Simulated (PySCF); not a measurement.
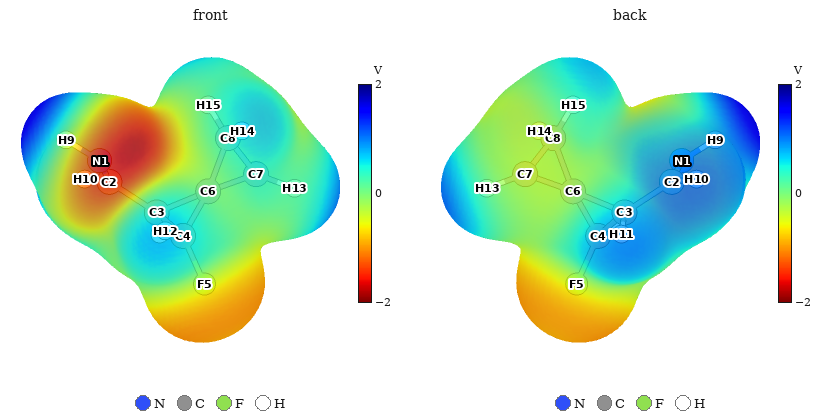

Figure 1: C$_{6}$H$_{7}$FN (doublet). The electrostatic potential painted on the density surface at 0.002 e/bohr³, seen from the front and from behind; red is negative and blue positive.

Geometry: GFN2-xTB.

The calculation used UKS B3LYP, pcH-1 on C F H N, non-relativistic, mean-field spin-orbit, GIAO in PySCF.

```yaml
atoms:
  - { symbol: N, position_ang: [1.9963, -0.7202, 0.6310] }
  - { symbol: C, position_ang: [1.6746, -0.4256, -0.5518] }
  - { symbol: C, position_ang: [0.5306, 0.4457, -0.8191] }
  - { symbol: C, position_ang: [0.0647, 1.4001, 0.2572] }
  - { symbol: F, position_ang: [-0.3678, 2.6320, -0.1281] }
  - { symbol: C, position_ang: [-0.7689, 0.2193, -0.0449] }
  - { symbol: C, position_ang: [-2.0932, -0.1736, -0.3400] }
  - { symbol: C, position_ang: [-1.3701, -0.9463, 0.6866] }
  - { symbol: H, position_ang: [2.7986, -1.3368, 0.7241] }
  - { symbol: H, position_ang: [2.1896, -0.7880, -1.4532] }
  - { symbol: H, position_ang: [0.4046, 0.7702, -1.8442] }
  - { symbol: H, position_ang: [0.6199, 1.4463, 1.1859] }
  - { symbol: H, position_ang: [-3.0493, 0.2630, -0.5016] }
  - { symbol: H, position_ang: [-1.6272, -0.8413, 1.7360] }
  - { symbol: H, position_ang: [-1.0069, -1.9367, 0.4402] }
```

**Describe the electrostatic potential map.**

The most negative region (about −1.6 V, or −37 kcal/mol for a unit charge) lies over N1, the most positive (about +1.6 V, or +37 kcal/mol for a unit charge) over H9. N1 is a likely acceptor of a hydrogen bond.

The PySCF run behind this (15 atoms in its input) took 76 s of wall time on one thread of Arm Neoverse V1, with a peak memory of 0.98 GiB. The host was shared, so the time is rough.
